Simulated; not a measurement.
**C2H7NZn: density, localisation and related maps**

The calculation's input:

```
crystal:
  periodic: [false, false, false]
  atoms:
    - {symbol: C, position_ang: [-1.163859, 1.286588, 0.545547]}
    - {symbol: C, position_ang: [-0.394866, 0.047516, 0.999244]}
    - {symbol: N, position_ang: [1.816548, -1.674120, -1.516016]}
    - {symbol: Zn, position_ang: [0.727450, -0.793510, -0.348724]}
    - {symbol: H, position_ang: [-1.848294, 1.067925, -0.290342]}
    - {symbol: H, position_ang: [-1.780139, 1.714197, 1.355905]}
    - {symbol: H, position_ang: [-0.491925, 2.089968, 0.201938]}
    - {symbol: H, position_ang: [-1.096722, -0.718683, 1.374859]}
    - {symbol: H, position_ang: [0.248387, 0.294725, 1.862866]}
    - {symbol: H, position_ang: [2.648728, -1.204256, -1.863142]}
    - {symbol: H, position_ang: [1.400090, -2.167551, -2.301434]}
basis:
  gaussian:
    orbitals: def2-TZVPD
total_charge: 0
hamiltonian:
  xc: {name: PBE0}
output:
  forces: true
  orbitals: {seedname: orbitals}
```

Launched as:

```sh
dft run input.yaml --threads 2 --pin off --max-ram 5220MiB --events-out events.jsonl --progress --plain --runs-dir runs
```

Geometry: PBE0-D4/def2-SVP.

Level of theory: isolated molecule in a Gaussian basis; Kohn-Sham density functional theory, functional PBE0.

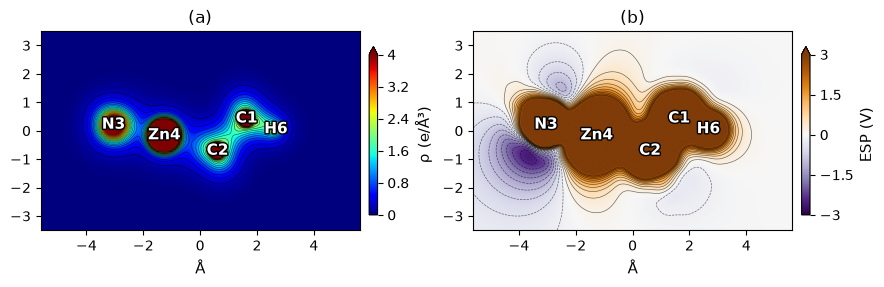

Figure 1. (a) total electron density; (b) electrostatic potential on the plane of atoms C2, C1 and H6.

**What does the map show?**

The plane passes through C, N, Zn and H nuclei.
C–C (1.53 Å): ρ is about 1.6 e/Å³ halfway.
Zn–N (1.82 Å): the density is about 0.91 e/Å³ at the midpoint.
C–Zn (1.95 Å): ρ at the midpoint is about 0.78 e/Å³.
C–H (1.10 Å): ρ at the midpoint is about 1.9 e/Å³.
In this plane, outside the dense part of the molecule, the potential is most negative (−2.6 V) near N3.

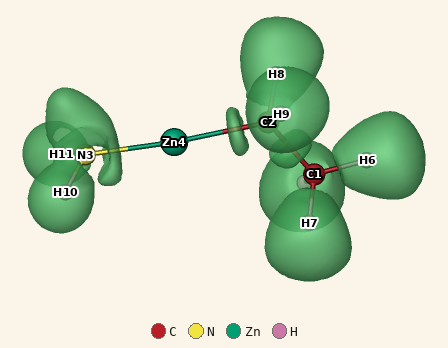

Figure 2. Isosurface of the electron localisation function at 0.8 (green), seen at a tilt. Core shells and regions of very low density are left out.

**Identify the bonds, lone pairs and shells in this picture.**

At this value the surface marks out one region between bonded C–C atoms (shared pairs), five regions around hydrogen nuclei, one lobe of the valence shell of C pointing towards Zn (polar bonds) and one joined region spread over several atoms (H, N), in which their bonds and any lone pairs are merged. Along the contacts the grid gives the following. C–C (1.53 Å): the ELF peaks at about 0.95 between the atoms (localised, covalent bonding). Zn–N (1.82 Å): the ELF peaks at about 0.85 in the valence shell of N, 0.6 Å from its nucleus, and is about 0.30 at the midpoint.

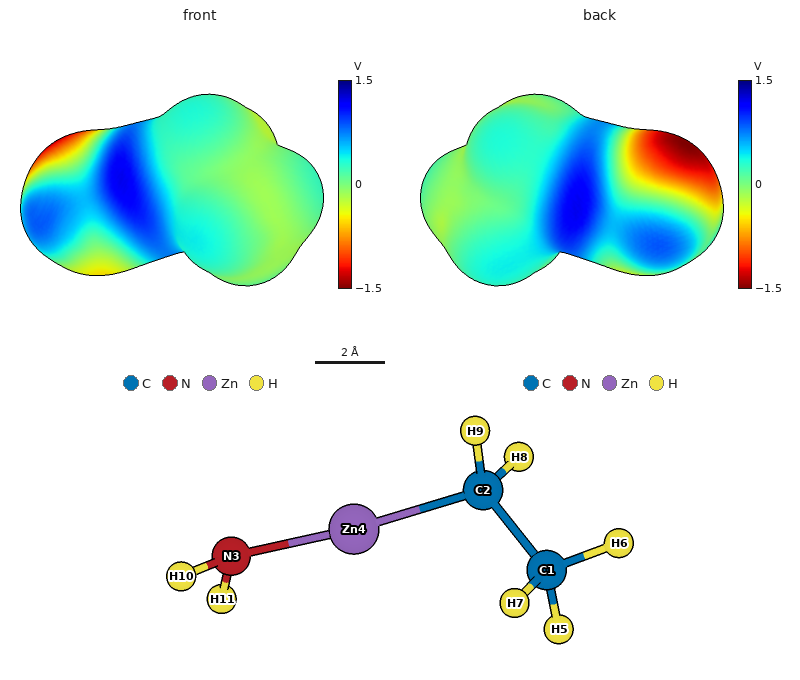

Figure 3. The molecular electrostatic potential painted on the density surface at 0.001 e/bohr³, seen from the front and from behind; the colour scale runs from red (negative) to blue (positive). The bare structure is drawn below in the same view.

**Which sites attract a positive test charge, and which a negative one?**

A positive charge is drawn to the negative regions and a negative charge to the positive ones. The most negative region (about −1.4 V) lies over N3, the most positive (about +1.2 V) over Zn4. N3 is a likely acceptor of a hydrogen bond.

**What dipole moment does the calculation give?**

Its dipole moment is 0.78 D.

Cost: the run behind this (11 atoms in its input) took 11 s (wall time) on 2 threads of Arm Neoverse V1. The host was shared with other jobs. The program was a development build.
